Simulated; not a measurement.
# Yb3Cd3As: one candidate of a structure search

The task: take a trial cell of Yb3Cd3As to zero force and stress.

Program: an electronic-structure code. Level of theory: DFT PBE, scalar-relativistic, plane waves, PAW. These are calculated values, not measurements.

## 1. The structure to begin with

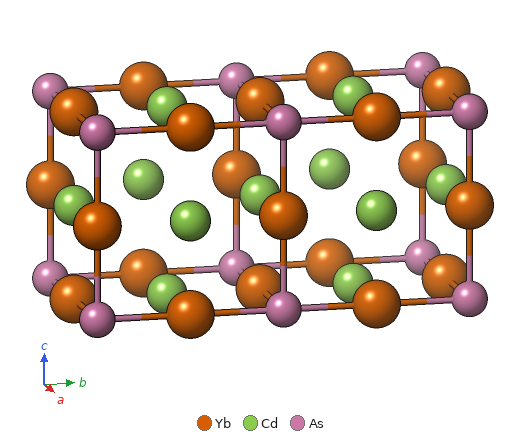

The starting structure, seen slightly off an axis (ytterbium orange, cadmium green, arsenic pink). 1×2×1 cells are drawn. Atoms on the faces are drawn again on the opposite ones.

As a file:

```cif
data_structure
_symmetry_space_group_name_H-M 'Pm-3m'
_symmetry_Int_Tables_number 221
_cell_length_a 5.5507
_cell_length_b 5.5507
_cell_length_c 5.5507
_cell_angle_alpha 90.000
_cell_angle_beta 90.000
_cell_angle_gamma 90.000
_cell_volume 171.02
loop_
_atom_site_label
_atom_site_type_symbol
_atom_site_symmetry_multiplicity
_atom_site_Wyckoff_symbol
_atom_site_fract_x
_atom_site_fract_y
_atom_site_fract_z
_atom_site_occupancy
Yb1 Yb 3 d 0.50000 0.00000 0.00000 1
Cd1 Cd 3 c 0.00000 0.50000 0.50000 1
As1 As 1 a 0.00000 0.00000 0.00000 1
```

A structure generator made this guess: species swapped into a database cell of Ca3PCl3 (Pm-3m, No. 221), with Yb on the Ca sites, As on the P sites and Cd on the Cl sites. The dimensions are guesses.

## 2. A first look at the guess

File input.yaml:

```yaml
crystal:
  lattice:
    - [5.55069401, 0.0, 0.0]
    - [0.0, 5.55069401, 0.0]
    - [0.0, 0.0, 5.55069401]
  atoms:
    - { symbol: Yb, position: [0.5, 0.0, 0.0] }
    - { symbol: Yb, position: [0.0, 0.5, 0.0] }
    - { symbol: Yb, position: [0.0, 0.0, 0.5] }
    - { symbol: Cd, position: [0.0, 0.5, 0.5] }
    - { symbol: Cd, position: [0.5, 0.0, 0.5] }
    - { symbol: Cd, position: [0.5, 0.5, 0.0] }
    - { symbol: As, position: [0.0, 0.0, 0.0] }
basis:
  ecutwfc: 420
kpoints:
  mp_grid: { grid: [4, 4, 4] }
hamiltonian:
  xc: pbe
scf:
  occupations: { method: gaussian, width: 0.1 }
  lower_state_search: "off"
output:
  forces: true
  stress: true
  eigenvalues: true
```

On the command line:

```bash
$ dft run input.yaml --threads 1 --pin off --max-ram 2048MiB --backend cpu --events-out ev --progress --plain --runs-dir out
```

Log, shortened:

```text
Warning: RAYON_NUM_THREADS=1 ignored (pool sized by the plan → 1); use --threads N
[...]
Pseudopotentials: kind: paw
Pseudopotential: Yb, paw, valence charge 24, recommended cutoff 420 eV (normal), Yb.paw
Pseudopotential: Cd, paw, valence charge 20, recommended cutoff 420 eV (normal), Cd.paw
Pseudopotential: As, paw, valence charge 15, recommended cutoff 420 eV (normal), As.paw
Functional definition: PBE
[...]
Crystal: 7 atoms, lattice volume = 171.018 Å³
Basis set: ecut = 420 eV, 3407 PW (Γ), exchange–correlation on 80×80×80 points (8 copies of the dense FFT grid, shifted against one another)
Bands: 89, of which v1, the nominal top of the filled ones, is band 74 counted from 1 (73 counted from 0)
Symmetry: 48 space group operations
Space group: Pm-3m (ITA 221), of the structure as read, at distance tolerance 5.6e-5 Å
k-points: 10 of 64
[...]
SCF iter   1: F=—  HF=-71003.111942 eV  |F-HF|=—  |Δ(HF+E_count)|=         —  Δρ=1.77e-2  dr2=4.97e-1  ethr=1.77e-3  ⟨swp⟩=5.8  Hψ=3685  notcnv=0  defer=11
[...]
SCF iter  15: F=-71003.042897 eV  HF=-71003.042897 eV  |F-HF|=2.85e-9  |Δ(HF+E_count)|=   7.17e-8  Δρ=3.96e-6  dr2=2.17e-8  ethr=6.80e-11  ⟨swp⟩=11.5  Hψ=4958  notcnv=0
[...]
SCF converged after 15 iterations
Free energy (F): -71003.042897 eV
[...]
E sigma→0 (E₀):  -71003.020698 eV
Entropy (-TS):   -0.044398 eV (-6.343 meV/atom)
Fermi energy:    13.470686 eV
[...]
--- Forces (eV/Å), atoms counted from 1 ---
  atom   1  Yb    -0.00000000    -0.00000000     0.00000000
  atom   2  Yb     0.00000000     0.00000000     0.00000000
  atom   3  Yb     0.00000000     0.00000000     0.00000000
  atom   4  Cd     0.00000000    -0.00000000    -0.00000000
  atom   5  Cd    -0.00000000    -0.00000000    -0.00000000
  atom   6  Cd     0.00000000    -0.00000000     0.00000000
  atom   7  As    -0.00000000     0.00000000    -0.00000000
[...]
--- Stress (GPa, compression-positive) ---
       15.789760       0.000000       0.000000
        0.000000      15.789760       0.000000
        0.000000       0.000000      15.789760
  P = ⅓ Tr σ = 15.7898 GPa (157.898 kbar)
--- Band table (eV; the first three rows and the last of 10) ---
[...]
```

Run time: 18 s. Hardware: 1 thread of Arm Neoverse V1, shared host; peak memory 0.5 GiB.

From the probe: pressure 15.8 GPa, largest force 0.00 eV/Å, gap on this mesh none (metal). A guess like this is first relaxed loosely on the coarse mesh.

## 3. Rough relaxation on the coarse mesh

Edit input.yaml of step 2 so:

```diff
@@ -26 +26,6 @@
   eigenvalues: true
+relax:
+  adjacent_minimum: "off"
+  f_tol: 0.04
+  max_steps: 70
+  cell: { stress_tol: 0.4 }
```

On the command line:

```bash
$ dft run input.yaml --threads 1 --pin off --max-ram 2048MiB --backend cpu --events-out ev --progress --plain --runs-dir out
```

Log:

```text
Warning: RAYON_NUM_THREADS=1 ignored (pool sized by the plan → 1); use --threads N
Engine: dft, aarch64-unknown-linux-gnu
Pseudopotentials: kind: paw
Pseudopotential: Yb, paw, valence charge 24, recommended cutoff 420 eV (normal), Yb.paw
Pseudopotential: Cd, paw, valence charge 20, recommended cutoff 420 eV (normal), Cd.paw
Pseudopotential: As, paw, valence charge 15, recommended cutoff 420 eV (normal), As.paw
Functional definition: PBE
  parameter kappa = 0.804
  parameter beta = 0.06672455060314922
  exchange = pbe_x(kappa = kappa, mu = beta*pi^2/3)
  correlation = pbe_c(beta = beta)
Crystal: 7 atoms, lattice volume = 171.018 Å³
Basis set: ecut = 420 eV, 3407 PW (Γ), exchange–correlation on 80×80×80 points (8 copies of the dense FFT grid, shifted against one another)
Bands: 89, of which v1, the nominal top of the filled ones, is band 74 counted from 1 (73 counted from 0)
Symmetry: 48 space group operations
Space group: Pm-3m (ITA 221), of the structure as read, at distance tolerance 5.6e-5 Å
k-points: 10 of 64
Non-local potential: Yb, projectors of the file, l = 0: 3, l = 1: 2, l = 2: 2, l = 3: 3
Non-local potential: Cd, projectors of the file, l = 0: 3, l = 1: 2, l = 2: 2, l = 3: 1
Non-local potential: As, projectors of the file, l = 0: 2, l = 1: 2, l = 2: 3, l = 3: 1
PAW form: soft (Blöchl's): semilocal exchange-correlation on the pseudo side does not see the compensation charge
PAW one-centre angular grid: Yb, 590 points (default); XC on 64 Gauss nodes
PAW one-centre angular grid: Cd, 590 points (default); XC on 64 Gauss nodes
PAW one-centre angular grid: As, 590 points (default); XC on 64 Gauss nodes
Initial density: superposition of atomic densities (neutral atoms: chi_scale 0, normalization atom), corrected by the library's trained network
Initial wavefunctions: pseudopotential atomic-orbital guess
Functional: x = pbe(κ = 0.804, μ = 0.2195149727645171), c = pbe(β = 0.06672455060314922)
SCF iter   1: F=—  HF=-71003.111942 eV  |F-HF|=—  |Δ(HF+E_count)|=         —  Δρ=1.77e-2  dr2=4.97e-1  ethr=1.77e-3  ⟨swp⟩=5.8  Hψ=3685  notcnv=0  defer=11
preconditioner: auto → LDOS  [metal: Δε(μ)=0.028 eV  Ē_g=10.730 eV  σ=0.100 eV  W_gap=0.15  n_scr=56 (ndim 8)  ℏωp=29.4 eV  f_vac=0.045  D(μ)=7.85/eV (n_scr^D=80)  β→1.0]
SCF iter   2: F=—  HF=-71003.856582 eV  |F-HF|=—  |Δ(HF+E_count)|=   7.45e-1  Δρ=1.16e-1  dr2=1.91e1  ethr=3.38e-4  ⟨swp⟩=3.2  Hψ=1936  notcnv=0  defer=83  recentre
SCF iter   3: F=—  HF=-71003.102534 eV  |F-HF|=—  |Δ(HF+E_count)|=   7.54e-1  Δρ=1.74e-2  dr2=4.68e-1  ethr=3.38e-4  ⟨swp⟩=3.0  Hψ=2003  notcnv=0  defer=15
SCF iter   4: F=—  HF=-71003.063148 eV  |F-HF|=—  |Δ(HF+E_count)|=   3.94e-2  Δρ=9.70e-3  dr2=1.63e-1  ethr=3.18e-4  ⟨swp⟩=1.9  Hψ=1273  notcnv=0  defer=25
SCF iter   5: F=—  HF=-71003.049122 eV  |F-HF|=—  |Δ(HF+E_count)|=   1.40e-2  Δρ=5.92e-3  dr2=6.60e-2  ethr=1.11e-4  ⟨swp⟩=1.8  Hψ=852  notcnv=0  defer=25
SCF iter   6: F=—  HF=-71003.043285 eV  |F-HF|=—  |Δ(HF+E_count)|=   5.84e-3  Δρ=1.54e-3  dr2=6.68e-3  ethr=4.49e-5  ⟨swp⟩=1.8  Hψ=1079  notcnv=0  defer=25
SCF iter   7: F=—  HF=-71003.043957 eV  |F-HF|=—  |Δ(HF+E_count)|=   6.72e-4  Δρ=2.50e-3  dr2=1.12e-2  ethr=4.54e-6  ⟨swp⟩=2.0  Hψ=1542  notcnv=0  defer=25  recentre
SCF iter   8: F=—  HF=-71003.042974 eV  |F-HF|=—  |Δ(HF+E_count)|=   9.83e-4  Δρ=1.10e-3  dr2=2.66e-3  ethr=4.54e-6  ⟨swp⟩=1.1  Hψ=810  notcnv=0  defer=25
SCF iter   9: F=—  HF=-71003.042955 eV  |F-HF|=—  |Δ(HF+E_count)|=   1.91e-5  Δρ=1.22e-3  dr2=2.23e-3  ethr=1.81e-6  ⟨swp⟩=2.0  Hψ=1222  notcnv=0  defer=25
SCF iter  10: F=—  HF=-71003.042852 eV  |F-HF|=—  |Δ(HF+E_count)|=   1.03e-4  Δρ=7.64e-4  dr2=8.93e-4  ethr=1.51e-6  ⟨swp⟩=1.4  Hψ=1124  notcnv=0  defer=48
SCF iter  11: F=—  HF=-71003.042808 eV  |F-HF|=—  |Δ(HF+E_count)|=   4.44e-5  Δρ=1.87e-4  dr2=5.90e-5  ethr=6.07e-7  ⟨swp⟩=1.6  Hψ=873  notcnv=0  defer=48
SCF iter  12: F=—  HF=-71003.042896 eV  |F-HF|=—  |Δ(HF+E_count)|=   8.81e-5  Δρ=6.26e-5  dr2=7.35e-6  ethr=4.01e-8  ⟨swp⟩=1.9  Hψ=1050  notcnv=0  defer=48
SCF iter  13: F=—  HF=-71003.042897 eV  |F-HF|=—  |Δ(HF+E_count)|=   8.66e-7  Δρ=3.66e-5  dr2=1.53e-6  ethr=5.00e-9  ⟨swp⟩=2.0  Hψ=1328  notcnv=0  defer=48
SCF iter  14: F=—  HF=-71003.042897 eV  |F-HF|=—  |Δ(HF+E_count)|=   1.57e-7  Δρ=1.20e-5  dr2=1.75e-7  ethr=1.04e-9  ⟨swp⟩=2.0  Hψ=1221  notcnv=0  defer=48
SCF iter  15: F=-71003.042897 eV  HF=-71003.042897 eV  |F-HF|=2.85e-9  |Δ(HF+E_count)|=   7.17e-8  Δρ=3.96e-6  dr2=2.17e-8  ethr=6.80e-11  ⟨swp⟩=11.5  Hψ=4958  notcnv=0
SCF 1 converged in 15 iterations: F = -71003.042897 eV  dr2 = 2.17e-8
relax step   1: F+E_penalty+E_count = -71003.04289691 eV  Δ(F+E_penalty+E_count) = +0.000e0 eV  max|allowed force component| = 1.089e-28 eV/Å  Δτ_max = 0.0000 Å  P = +15.790 GPa  Ω = 171.018 Å³  (15 SCF iters, dr2 threshold 1.00e-7 eV, accepted)
[... from here on, the SCF cycles and remarks between the steps are left out ...]
relax step   2: F+E_penalty+E_count = -71004.75158766 eV  Δ(F+E_penalty+E_count) = -1.709e0 eV  max|allowed force component| = 2.660e-29 eV/Å  Δτ_max = 0.0000 Å  P = +6.195 GPa  Ω = 197.269 Å³  energy of the carried Pulay correction = -7.420e-3 eV  (15 SCF iters, dr2 threshold 7.00e-7 eV, accepted)
relax step   3: F+E_penalty+E_count = -71005.25648144 eV  Δ(F+E_penalty+E_count) = -5.049e-1 eV  max|allowed force component| = 2.320e-28 eV/Å  Δτ_max = 0.0000 Å  P = +1.705 GPa  Ω = 218.897 Å³  energy of the carried Pulay correction = -1.279e-2 eV  (13 SCF iters, dr2 threshold 7.00e-7 eV, accepted)
relax step   4: F+E_penalty+E_count = -71005.31100926 eV  Δ(F+E_penalty+E_count) = -5.453e-2 eV  max|allowed force component| = 6.446e-29 eV/Å  Δτ_max = 0.0000 Å  P = +0.246 GPa  Ω = 228.393 Å³  energy of the carried Pulay correction = -1.497e-2 eV  (10 SCF iters, dr2 threshold 7.00e-7 eV, accepted)
relax step   5: F+E_penalty+E_count = -71005.34347654 eV  Δ(F+E_penalty+E_count) = -3.247e-2 eV  max|allowed force component| = 2.915e-29 eV/Å  Δτ_max = 0.0000 Å  P = +0.523 GPa  Ω = 228.393 Å³  stress off target by 5.23e-1 GPa  SCF on the basis re-selected at this cell (its energy is not comparable with the rows above)  (9 SCF iters)
relax step   6: F+E_penalty+E_count = -71005.34955266 eV  Δ(F+E_penalty+E_count) = -6.076e-3 eV  max|allowed force component| = 2.849e-29 eV/Å  Δτ_max = 0.0000 Å  P = +0.077 GPa  Ω = 232.202 Å³  energy of the carried Pulay correction = -9.768e-4 eV  (8 SCF iters, dr2 threshold 6.84e-7 eV, accepted)
relax step   7: F+E_penalty+E_count = -71005.35047817 eV  Δ(F+E_penalty+E_count) = -9.255e-4 eV  max|allowed force component| = 3.185e-29 eV/Å  Δτ_max = 0.0000 Å  P = +0.078 GPa  Ω = 232.202 Å³  stress off target by 7.77e-2 GPa  SCF on the basis re-selected at this cell (its energy is not comparable with the rows above)  (5 SCF iters)
basis re-selected at this cell: Δ(F+E_penalty+E_count) = -9.255e-4 eV, ΔP = +0.001 GPa vs the last step (what re-selecting the basis moved, of the pressure what is left beyond the Pulay correction that the steps carried, after the strain that the cell walked since its last selection, with what the two solves' SCF thresholds leave and, on support functions, any second-order correction that the steps lacked; it is no measure of the basis error at this ecutwfc). This SCF's stress stands 7.77e-2 GPa from its target on what of the cell is left free (relax.cell.stress_tol is 4.00e-1 GPa) and its largest allowed force component is 3.19e-29 eV/Å (relax.f_tol is 4.00e-2 eV/Å): within both
SCF converged after 5 iterations
Free energy (F): -71005.350478 eV
Harris-Foulkes:  -71005.350478 eV  (|F-HF|=1.14e-9)
Internal energy: -71005.314192 eV  (E = F + TS)
E sigma→0 (E₀):  -71005.332335 eV
Entropy (-TS):   -0.036286 eV (-5.184 meV/atom)
Fermi energy:    9.244435 eV
--- Per-component energies (eV) ---
  E_band       = -1840.826386
  E_kinetic    = 2680.464390
  E_local      = -33231.550291  (includes V_loc(G=0)·N_el)
  E_nonlocal   = 1076.173365
  E_hartree    = 15010.638370
  E_xc         = -1098.524732
  E_vxc        = -1352.860530  (∫ρ·V_xc dr)
  E_paw        = -36143.770600  (= ΣΔE_a)
  E_vpaw       = -1034.322779  (= ΣTr[D̂ρ^β])
  E_aug_tail   = 0.000056  (compensation charges beyond the density's cutoff)
  E_ewald      = -19298.744751
  E_smearing   = -0.036286  (= −TS)
  E_closure    = -0.000000  (closes the sum)
  Σ components = -71005.350478   (vs F -71005.350478, Δ=0.00e0)
--- Forces (eV/Å), atoms counted from 1 ---
  atom   1  Yb     0.00000000    -0.00000000    -0.00000000
  atom   2  Yb     0.00000000     0.00000000     0.00000000
  atom   3  Yb    -0.00000000    -0.00000000     0.00000000
  atom   4  Cd    -0.00000000     0.00000000     0.00000000
  atom   5  Cd     0.00000000     0.00000000     0.00000000
  atom   6  Cd    -0.00000000    -0.00000000     0.00000000
  atom   7  As     0.00000000     0.00000000    -0.00000000
  max |Σ_I F_I| component: 2.76e-29 eV/Å
--- Stress (GPa, compression-positive) ---
        0.077698      -0.000000      -0.000000
       -0.000000       0.077698      -0.000000
       -0.000000      -0.000000       0.077698
  P = ⅓ Tr σ = 0.0777 GPa (0.777 kbar)
--- Band table (eV; the first three rows and the last of 10) ---
  k-point 0: bands = ["-93.7348", "-93.7348", "-93.7348", "-54.8121", "-54.8121", "-54.8121", "-54.8121", "-54.8121", "-54.8121", "-54.7163", "-54.7163", "-54.7163", "-42.3682", "-42.3666", "-42.3666", "-25.6697", "-25.6697", "-25.6610", "-25.6610", "-25.6610", "-14.8182", "-14.8182", "-14.8182", "-14.8082", "-14.8082", "-14.8082", "-14.6783", "-14.6783", "-14.6783", "-1.0321", "0.1461", "0.1461", "0.2117", "0.3110", "0.3110", "0.3110", "0.3934", "0.3934", "0.3934", "0.4228", "0.4560", "0.4560", "0.5309", "0.5309", "0.5309", "3.9636", "5.9802", "5.9802", "7.2648", "7.2648", "7.2648", "8.8223", "8.8223", "8.8223", "8.8553", "8.8553", "8.8553", "8.8615", "8.8615", "8.8615", "8.8904", "8.8904", "8.8904", "8.8932", "8.8996", "8.8996", "8.8996", "8.9182", "8.9182", "8.9182", "8.9343", "8.9343", "10.3558", "10.3558", "10.3558", "10.4061", "10.4061", "10.4061", "11.7770", "11.7770", "11.7770", "12.5715", "12.5715", "12.6152", "12.6152", "12.6152", "13.0041", "13.2754", "13.2754"]
[... 3 lines left out ...]
--- Relaxed structure (5 steps of the walk, 5 accepted, 2 SCFs on fresh bases) ---
  F+E_penalty+E_count = -71005.35047817 eV   max|allowed force component| = 3.185e-29 eV/Å   (the final SCF, on the basis selected at the relaxed cell)
  cell:  # Å, volume = 232.2019 Å³
    - [6.146415868748534, 6.287358797614163e-33, -2.182720603638867e-33]
    - [9.368846708633742e-33, 6.146415868748534, 0.0]
    - [-1.1555579666323415e-33, 1.2839532962581572e-34, 6.146415868748534]
  atoms:
    - { symbol: Yb, position: [0.5, -9.225956136884645e-46, -8.644790178322198e-47] }
    - { symbol: Yb, position: [-1.8457043982012666e-46, 0.5, -4.432983281771782e-47] }
    - { symbol: Yb, position: [2.8936419857342147e-46, -2.888951283668003e-46, 0.5] }
    - { symbol: Cd, position: [1.0206433143134866e-45, 0.5, 0.5] }
    - { symbol: Cd, position: [0.5, -2.9406960084553878e-46, 0.5] }
    - { symbol: Cd, position: [0.5, 0.5, 1.292121371446971e-46] }
    - { symbol: As, position: [-1.1412114376442572e-45, -8.832155674106325e-46, -4.966443981781608e-46] }
```

It took 2.4 min on 1 thread of Arm Neoverse V1, shared host; peak memory 0.6 GiB.

Relaxation path:

| step | energy from step 1 (eV/cell) | largest force component (eV/Å) | pressure (GPa) | volume (Å³) |
| --- | --- | --- | --- | --- |
| 1 | 0.0000 | 0.0000 | 15.79 | 171.02 |
| 2 | -1.7087 | 0.0000 | 6.20 | 197.27 |
| 3 | -2.2136 | 0.0000 | 1.70 | 218.90 |
| 4 | -2.2681 | 0.0000 | 0.25 | 228.39 |
| 5 | -2.3006 | 0.0000 | 0.52 | 228.39 |
| 6 | -2.3067 | 0.0000 | 0.08 | 232.20 |
| 7 | -2.3076 | 0.0000 | 0.08 | 232.20 |

Step 1 is the start. Steps 5, 7 each repeat the geometry before them on a plane-wave basis chosen anew, so the energy can jump there without any move.

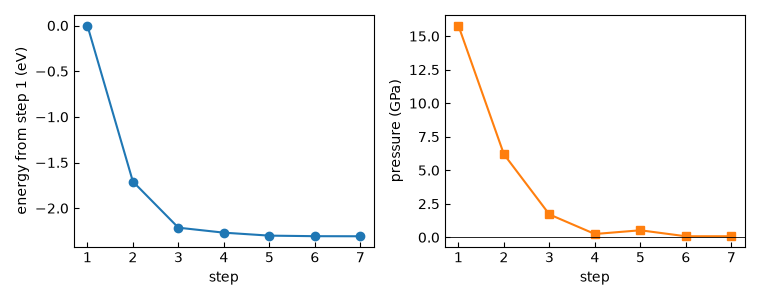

Energy and pressure along the relaxation.

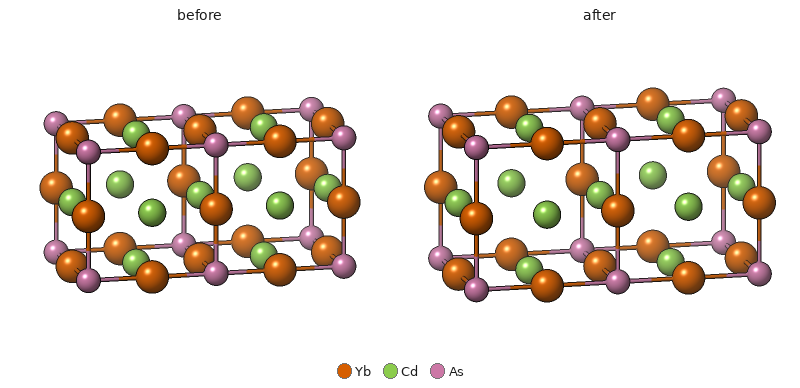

The structure before (left) and after (right) the relaxation, drawn at the same scale.

|  | before | after | change |
| --- | --- | --- | --- |
| a (Å) | 5.551 | 6.146 | +10.7 % |
| b (Å) | 5.551 | 6.146 | +10.7 % |
| c (Å) | 5.551 | 6.146 | +10.7 % |
| volume (Å³/atom) | 24.43 | 33.17 | +35.8 % |
| shortest distance (Å) | 2.775 | 3.073 | +10.7 % |
| space group (0.01 Å) | Pm-3m | Pm-3m | same |

Forces and stress were held to the start's 48 operations: a distortion of lower symmetry was not tested.

(Continued in part 2 of 2.)
